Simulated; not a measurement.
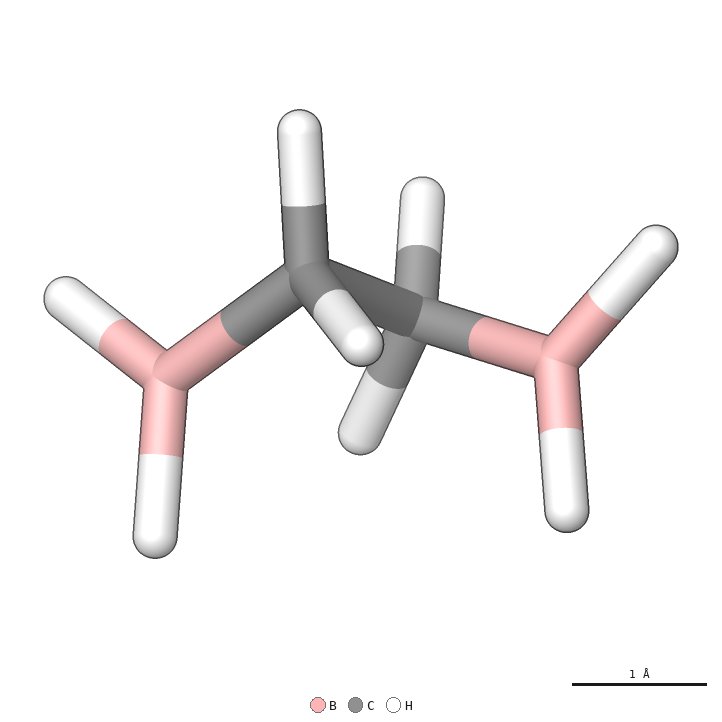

The picture shows the input geometry.

Input file:

```yaml
crystal:
  periodic: [false, false, false]
  atoms:
    - {symbol: B, position_ang: [-0.397160, 1.374886, -0.446778]}
    - {symbol: C, position_ang: [-0.839748, -0.047489, -0.068666]}
    - {symbol: C, position_ang: [0.579771, 0.023422, 0.630078]}
    - {symbol: B, position_ang: [0.638043, -1.371653, -0.012084]}
    - {symbol: H, position_ang: [0.183784, 1.549015, -1.477193]}
    - {symbol: H, position_ang: [-0.687589, 2.289286, 0.263821]}
    - {symbol: H, position_ang: [-0.877118, -0.776085, -0.903275]}
    - {symbol: H, position_ang: [-1.611067, -0.241219, 0.665922]}
    - {symbol: H, position_ang: [0.466765, 0.168930, 1.696915]}
    - {symbol: H, position_ang: [1.247178, 0.786334, 0.181355]}
    - {symbol: H, position_ang: [1.101021, -1.488869, -1.108204]}
    - {symbol: H, position_ang: [0.273219, -2.321760, 0.612108]}
basis:
  gaussian: {orbitals: def2-SVP}
hamiltonian: {xc: {name: revPBE}}
md: {timestep: 0.5 fs, n_steps: 50, ensemble: nvt_langevin, temperature: 300, initial_velocities: maxwell_boltzmann, friction: 0.01, seed: 999}
```

Command:

```sh
dft run in.yaml --threads 2 --pin off --events-out ev --progress --plain --max-ram 4352MiB
```

Result (its end):

```
mean field -3551.78578938 eV, -130.5257202729 hartree, gradient 1.8e-5 eV, S^2 0.000000; 1 other end points of the search recorded, 0 dependent functions left out
the calculation of the forces begins
reference -3551.78583634 eV, -130.5257219987 hartree; 15, 15 occupied and 81, 81 virtual orbitals, 1088 factors
md step    50: t =    25.00 fs  T =   191.0 K  F+E_penalty+E_count = -3551.78578938 eV  E_kin = 0.296208 eV  (27 SCF iters)
Total energy: -3551.78583634 eV, -130.5257219987 hartree
Atom 0 at    -0.317747     1.297745    -0.573845 Å, force    -0.668704     1.275252    -0.465140 eV/Å
Atom 1 at    -0.820522    -0.056347    -0.078830 Å, force    -1.018975    -0.535963     1.170360 eV/Å
Atom 2 at     0.575799     0.095037     0.620572 Å, force     0.092167     0.422103     0.904828 eV/Å
Atom 3 at     0.469398    -1.324843    -0.028298 Å, force     0.091726    -1.001135     1.343166 eV/Å
Atom 4 at     0.264505     1.374584    -1.664128 Å, force    -0.110022    -0.021452     0.506847 eV/Å
Atom 5 at    -0.811577     2.280317    -0.005139 Å, force     0.490634    -0.201991    -0.206886 eV/Å
Atom 6 at    -0.762041    -0.855721    -0.864765 Å, force    -0.117399    -0.453276    -0.628729 eV/Å
Atom 7 at    -1.630211    -0.349320     0.662118 Å, force     0.654810     0.782951    -0.717319 eV/Å
Atom 8 at     0.503189     0.386434     1.700058 Å, force    -0.166450    -0.580043    -0.514212 eV/Å
Atom 9 at     1.275802     0.828323     0.154121 Å, force     0.157738     0.061756    -0.490710 eV/Å
Atom 10 at     0.997139    -1.599852    -1.056186 Å, force     0.361818     0.051253    -0.634524 eV/Å
Atom 11 at     0.056429    -2.232047     0.701995 Å, force     0.232657     0.200545    -0.267682 eV/Å
Dipole moment:    -0.105109     0.028403     0.188369 e Å
```

The run converged.

The run behind this (12 atoms in its input) took 81 s of wall time on 2 threads of Arm Neoverse V1. The host was shared with other jobs. The program was a development build.
